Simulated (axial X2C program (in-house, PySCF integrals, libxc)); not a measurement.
## Relativistic diatomic calculation, with input and output: RfMg

- system: RfMg, single determinant with M_S = 1 and |Λ| = 3 (not the lowest found).
- method: PBE0, spin-free X2C-1e, Rf dyall-cv3z, Mg dyall-cv3z (cores contracted) (axial X2C program (in-house, PySCF integrals, libxc))

### Log
```
spin-free X2C-1e  PBE0
basis functions 306  fitting functions 1271  grid points 5084
iter        total energy     max residual
   1     -38729.586248194     5.58e-06
   2     -38729.586248202     4.96e-06
   3     -38729.586248204     3.24e-06
   4     -38729.586248206     1.94e-06
   5     -38729.586248207     6.66e-07
converged
one-electron -52770.27839731  Coulomb 14462.70807358  exact exchange -155.32779747  xc functional -477.68274658  nuclear repulsion 210.99461956
```

### The points of the curve

| R (Å) | E (hartree) | dipole (D; origin at the first atom, positive when the second is positive) | highest filled (eV) | lowest empty (eV) |
| --- | --- | --- | --- | --- |
| 2.942 | −38729.582938 | −0.50 | −3.73 | −2.20 |
| 3.036 | −38729.585060 | −0.48 | −3.71 | −2.13 |
| 3.130 | −38729.586248 | −0.45 | −3.69 | −2.07 |
| 3.240 | −38729.586767 | −0.42 | −3.67 | −2.00 |
| 3.349 | −38729.586631 | −0.38 | −3.65 | −1.93 |

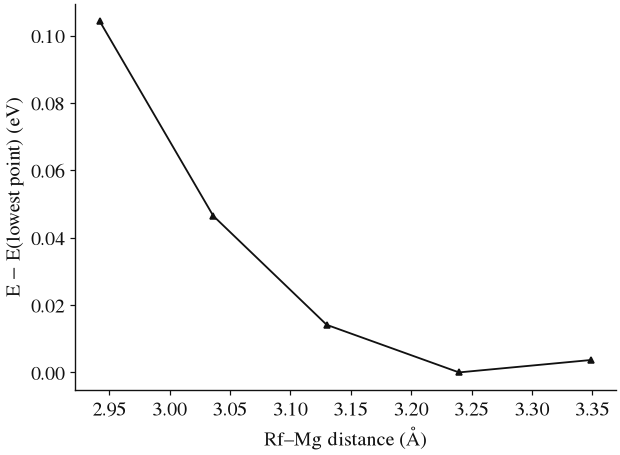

Fig. 1: Energy at 5 bond lengths, for one set of occupations held fixed; the line joins the points. The lowest point is at 3.24 Å; the points are too few or too rough near it for spectroscopic constants. The lowest point lies 0.19 eV below Rf + Mg.

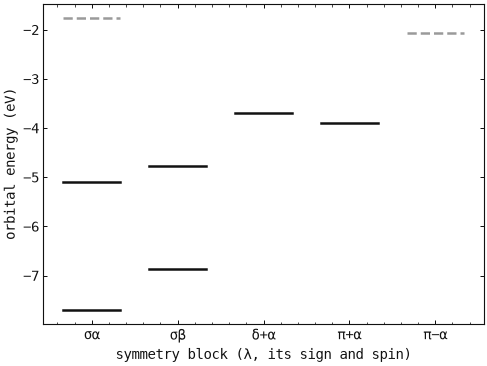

Fig. 2: Orbital energies near the frontier at 3.13 Å, filled (solid) and empty (dashed); a label such as π−α means λ = −1 and α spin. The highest filled orbital (δ+α; 100 % Rf d) lies at −3.69 eV, the lowest empty one (π−α; 63 % Rf d, 25 % Mg p) at −2.07 eV.

### The input
```
{"zs": [104, 12], "q": 0, "bas": ["dyall-cv3z", "dyall-cv3z"], "levels": ["PBE0", "HF", "BHandHLYP"], "cc": true, "r0": 2.96, "thr": -1.0, "nmax": 90, "npts": 10, "nst": 2, "ntry": 6}
```

The line is the task of a batch: nuclear charges, charge, bases, the levels to run, a first guess of the distance and further settings. This report covers PBE0 without spin-orbit coupling. The log is that of the reference distance 3.13 Å, started from orbitals converged before.

Launched within a batch (the task file carries these settings):
```bash
python <driver script> task.json out
```

### Results in brief

| quantity | value |
| --- | --- |
| outcome | converged |
| largest ⟨S²⟩ along the curve | 2.11 |
| hardware | 1 thread of Arm Neoverse V2, 24 GiB of memory available, shared host |
| wall time | 6.1 s |

### Remarks

Limits: 5 of the 10 points asked for were kept.
